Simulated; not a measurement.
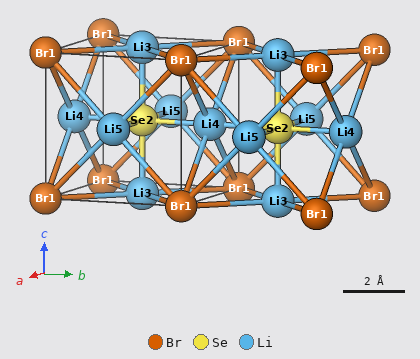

Figure 1. The structure as given in the input (ball-and-stick view of the cell of the calculation, repeated 1 × 2 × 1, seen slightly off an axis; atoms are numbered from 1 in the order of the input).

**Two runs on Li3SeBr**

System: Li3SeBr (5 atoms in the cell).
Method of the first run: DFT PBE, scalar-relativistic, plane waves, PAW, no spin polarisation.

Text and figures count atoms from 1; the logs count them from 0 in places.

### Input file, the first run
```yaml
crystal:
  lattice:
    - [4.8346, 0.0, 0.0]
    - [0.0, 4.8346, 0.0]
    - [0.0, 0.0, 4.8346]
  atoms:
    - { symbol: Br, position: [0.0, 0.0, 0.0] }
    - { symbol: Se, position: [0.5, 0.5, 0.5] }
    - { symbol: Li, position: [0.5, 0.5, 0.0] }
    - { symbol: Li, position: [0.5, 0.0, 0.5] }
    - { symbol: Li, position: [0.0, 0.5, 0.5] }
basis:
  ecutwfc: 420
kpoints:
  mp_grid: { grid: [6, 6, 6] }
hamiltonian:
  xc: pbe
scf:
  occupations: { method: gaussian, width: 0.02 }
output:
  forces: true
  stress: true
  eigenvalues: true
```

Command:
```bash
dft run input.yaml --threads 1 --pin off --max-ram 1228MiB --backend cpu --events-out ev --progress --plain --runs-dir out
```

Hardware: 1 thread of an x86-64 CPU, shared host.

### Output, shortened to warnings, some set-up lines, iterations and results (the first run)
```
Basis set: ecut = 420 eV, 2205 PW (Γ), exchange–correlation on 72×72×72 points (8 copies of the dense FFT grid, shifted against one another)
Symmetry: 48 space group operations
k-points: 20 of 216
Initial density: superposition of atomic densities (neutral atoms: chi_scale 0, normalization atom), corrected by the library's trained network
[...]
SCF iter   1: F=—  HF=-8872.461924 eV  |F-HF|=—  |Δ(HF+E_count)|=         —  Δρ=5.06e-4  dr2=5.07e-4  ethr=1.77e-3  ⟨swp⟩=7.0  Hψ=1996  notcnv=0
SCF iter   2: F=—  HF=-8872.461704 eV  |F-HF|=—  |Δ(HF+E_count)|=   2.20e-4  Δρ=2.48e-4  dr2=7.99e-5  ethr=1.59e-6  ⟨swp⟩=3.1  Hψ=867  notcnv=0  defer=15
SCF iter   3: F=—  HF=-8872.461890 eV  |F-HF|=—  |Δ(HF+E_count)|=   1.86e-4  Δρ=1.35e-4  dr2=2.16e-5  ethr=2.50e-7  ⟨swp⟩=2.0  Hψ=522  notcnv=0
SCF iter   4: F=—  HF=-8872.461917 eV  |F-HF|=—  |Δ(HF+E_count)|=   2.70e-5  Δρ=2.59e-5  dr2=1.41e-6  ethr=6.74e-8  ⟨swp⟩=2.0  Hψ=585  notcnv=0
SCF iter   5: F=-8872.461918 eV  HF=-8872.461918 eV  |F-HF|=8.38e-8  |Δ(HF+E_count)|=   7.54e-7  Δρ=9.91e-6  dr2=9.10e-8  ethr=4.41e-9  ⟨swp⟩=2.0  Hψ=720  notcnv=0
SCF iter   6: F=-8872.461918 eV  HF=-8872.461918 eV  |F-HF|=1.02e-8  |Δ(HF+E_count)|=   1.09e-7  Δρ=2.38e-6  dr2=6.03e-9  ethr=2.84e-10  ⟨swp⟩=2.3  Hψ=1466  notcnv=0
SCF 1 converged in 6 iterations: F = -8872.461918 eV  dr2 = 6.03e-9
SCF converged after 6 iterations
Free energy (F): -8872.461918 eV
Harris-Foulkes:  -8872.461918 eV  (|F-HF|=1.02e-8)
Internal energy: -8872.461918 eV  (E = F + TS)
E sigma→0 (E₀):  -8872.461918 eV
Fermi energy:    3.266125 eV
--- Per-component energies (eV) ---
  E_band       = -728.857087
  E_kinetic    = 318.631882
  E_local      = -3802.158759  (includes V_loc(G=0)·N_el)
  E_nonlocal   = -626.545392
  E_hartree    = 1727.572354
  E_xc         = -402.191448
  E_vxc        = -244.892121  (∫ρ·V_xc dr)
  E_paw        = -4220.130716  (= ΣΔE_a)
  E_vpaw       = 170.963189  (= ΣTr[D̂ρ^β])
  E_aug_tail   = -0.000520  (compensation charges beyond the density's cutoff)
  E_ewald      = -1867.639320
  E_smearing   = -0.000000  (= −TS)
  E_closure    = -0.000000  (closes the sum)
  Σ components = -8872.461918   (vs F -8872.461918, Δ=0.00e0)
--- Forces (eV/Å), atoms counted from 1 ---
  atom   1  Br    -0.00000000     0.00000000     0.00000000
  atom   2  Se    -0.00000000    -0.00000000     0.00000000
  atom   3  Li     0.00000000    -0.00000000    -0.00000000
  atom   4  Li     0.00000000    -0.00000000    -0.00000000
  atom   5  Li     0.00000000    -0.00000000     0.00000000
  max |Σ_I F_I| component: 1.47e-29 eV/Å
--- Stress (GPa, compression-positive) ---
        0.120334       0.000000       0.000000
        0.000000       0.120334      -0.000000
        0.000000       0.000000       0.120334
  P = ⅓ Tr σ = 0.1203 GPa (1.203 kbar)
```

The input of the second run differs as follows (lines with − go, lines with + come):
```diff
-  mp_grid: { grid: [6, 6, 6] }
+  mp_grid: { grid: [5, 5, 5] }
```

Predict how the results change.

The energy doesn't change within 0.01 meV per atom. The gap on the mesh goes from 3.35 to 3.38 eV. The number of SCF iterations is the same. The irreducible k-points go from 20 to 10.

### Output, shortened to warnings, some set-up lines, iterations and results (the second run)
```
Basis set: ecut = 420 eV, 2205 PW (Γ), exchange–correlation on 72×72×72 points (8 copies of the dense FFT grid, shifted against one another)
Symmetry: 48 space group operations
k-points: 10 of 125
Initial density: superposition of atomic densities (neutral atoms: chi_scale 0, normalization atom), corrected by the library's trained network
[...]
SCF iter   1: F=—  HF=-8872.461573 eV  |F-HF|=—  |Δ(HF+E_count)|=         —  Δρ=4.78e-4  dr2=4.25e-4  ethr=1.77e-3  ⟨swp⟩=7.4  Hψ=1034  notcnv=0
SCF iter   2: F=—  HF=-8872.461682 eV  |F-HF|=—  |Δ(HF+E_count)|=   1.10e-4  Δρ=2.41e-4  dr2=8.12e-5  ethr=1.33e-6  ⟨swp⟩=3.2  Hψ=435  notcnv=0  defer=4
SCF iter   3: F=—  HF=-8872.461878 eV  |F-HF|=—  |Δ(HF+E_count)|=   1.96e-4  Δρ=1.14e-4  dr2=1.47e-5  ethr=2.54e-7  ⟨swp⟩=2.0  Hψ=267  notcnv=0
SCF iter   4: F=—  HF=-8872.461894 eV  |F-HF|=—  |Δ(HF+E_count)|=   1.64e-5  Δρ=3.10e-5  dr2=1.56e-6  ethr=4.60e-8  ⟨swp⟩=2.0  Hψ=360  notcnv=0
SCF iter   5: F=-8872.461896 eV  HF=-8872.461896 eV  |F-HF|=1.15e-7  |Δ(HF+E_count)|=   1.40e-6  Δρ=1.01e-5  dr2=9.57e-8  ethr=4.89e-9  ⟨swp⟩=2.0  Hψ=360  notcnv=0
SCF iter   6: F=-8872.461896 eV  HF=-8872.461896 eV  |F-HF|=1.04e-8  |Δ(HF+E_count)|=   1.29e-7  Δρ=2.22e-6  dr2=4.94e-9  ethr=2.99e-10  ⟨swp⟩=2.9  Hψ=722  notcnv=0
SCF 1 converged in 6 iterations: F = -8872.461896 eV  dr2 = 4.94e-9
SCF converged after 6 iterations
Free energy (F): -8872.461896 eV
Harris-Foulkes:  -8872.461896 eV  (|F-HF|=1.04e-8)
Internal energy: -8872.461896 eV  (E = F + TS)
E sigma→0 (E₀):  -8872.461896 eV
Fermi energy:    3.250097 eV
--- Per-component energies (eV) ---
  E_band       = -728.856963
  E_kinetic    = 318.632229
  E_local      = -3802.158762  (includes V_loc(G=0)·N_el)
  E_nonlocal   = -626.545894
  E_hartree    = 1727.572183
  E_xc         = -402.191613
  E_vxc        = -244.892313  (∫ρ·V_xc dr)
  E_paw        = -4220.130199  (= ΣΔE_a)
  E_vpaw       = 170.963718  (= ΣTr[D̂ρ^β])
  E_aug_tail   = -0.000520  (compensation charges beyond the density's cutoff)
  E_ewald      = -1867.639320
  E_smearing   = -0.000000  (= −TS)
  E_closure    = -0.000000  (closes the sum)
  Σ components = -8872.461896   (vs F -8872.461896, Δ=0.00e0)
--- Forces (eV/Å), atoms counted from 1 ---
  atom   1  Br    -0.00000000     0.00000000     0.00000000
  atom   2  Se     0.00000000    -0.00000000     0.00000000
  atom   3  Li     0.00000000     0.00000000     0.00000000
  atom   4  Li     0.00000000    -0.00000000    -0.00000000
  atom   5  Li     0.00000000    -0.00000000    -0.00000000
  max |Σ_I F_I| component: 4.38e-29 eV/Å
--- Stress (GPa, compression-positive) ---
        0.120469      -0.000000       0.000000
        0.000000       0.120469      -0.000000
        0.000000       0.000000       0.120469
  P = ⅓ Tr σ = 0.1205 GPa (1.205 kbar)
```

### The two runs side by side

| quantity | the first run | the second run |
| --- | --- | --- |
| outcome | converged | converged |
| free energy per atom (eV) | −1774.4924 | −1774.4924 |
| gap on the mesh (eV) | 3.35 | 3.38 |
| pressure (GPa) | 0.12 | 0.12 |
| largest force (eV/Å) | 0.000 | 0.000 |
| SCF iterations | 6 | 6 |
| irreducible k-points | 20 | 10 |
| plane waves at Γ | 2205 | 2205 |
| wall time (shared host) | 2.9 s | 1.8 s |

For the second run: These settings are looser than, or depart from, a standard set-up, so the numbers are not reference values for this system.
